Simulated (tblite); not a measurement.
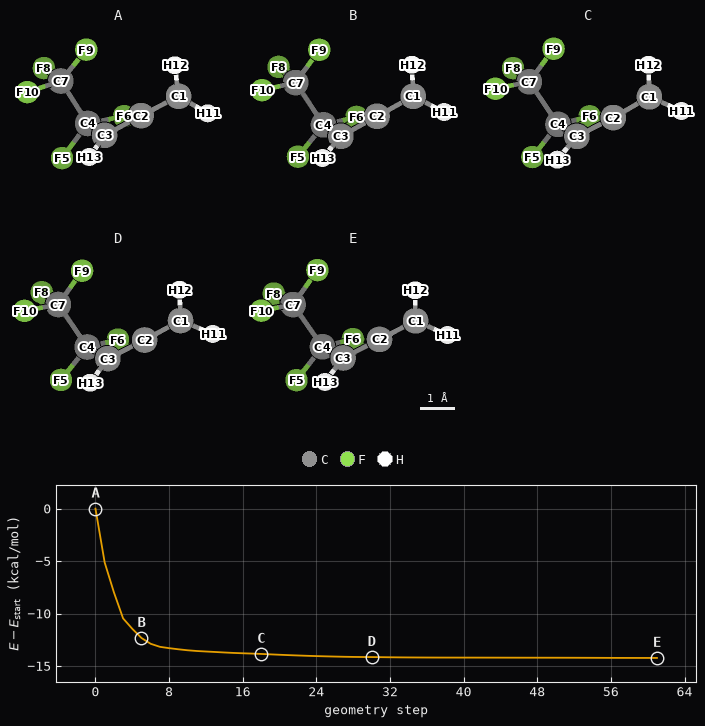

Frames of a relaxation of C₅H₃F₅, marked on the history of the run. Style: ball-and-stick. Shown at a tilt.

All numbers below come from GFN2-xTB geometry optimisation, gas phase (tblite 0.8.0). 

Describe the path.

The largest move after the best rigid fit is that of F9, 0.28 Å. Largest moves by element: F 0.28 Å, H 0.25 Å, C 0.13 Å. Among the contacts that change: C7–F10 1.391 → 1.336 Å, C7–F8 1.376 → 1.329 Å, C4–F5 1.384 → 1.354 Å, C1–C2 1.318 → 1.288 Å. Among the angles between lasting bonds that change: H11–C1–H12 129.4° → 117.0°, C4–C3–H13 126.5° → 114.7°, C2–C3–C4 114.5° → 122.1°. Over 61 geometry steps the energy falls by 14.2 kcal/mol. From step 0 to 5: F6 moves most (0.09 Å), energy −12.3 kcal/mol. From step 5 to 18: H atoms move most (0.10 Å), energy −1.52 kcal/mol. From step 18 to 30: H12 moves most (0.13 Å), energy −0.30 kcal/mol. From step 30 to 61: F8 moves most (0.10 Å), energy −0.08 kcal/mol.

```tsv
step	E − E(0), kcal/mol
0	0.00
1	-5.14
2	-7.97
3	-10.46
4	-11.45
5	-12.33
6	-12.88
7	-13.17
8	-13.29
9	-13.40
10	-13.50
13	-13.66
15	-13.75
18	-13.85
21	-13.96
23	-14.02
26	-14.10
29	-14.14
31	-14.15
34	-14.18
37	-14.19
40	-14.19
42	-14.20
45	-14.20
48	-14.20
50	-14.21
53	-14.21
56	-14.22
58	-14.22
61	-14.23
```
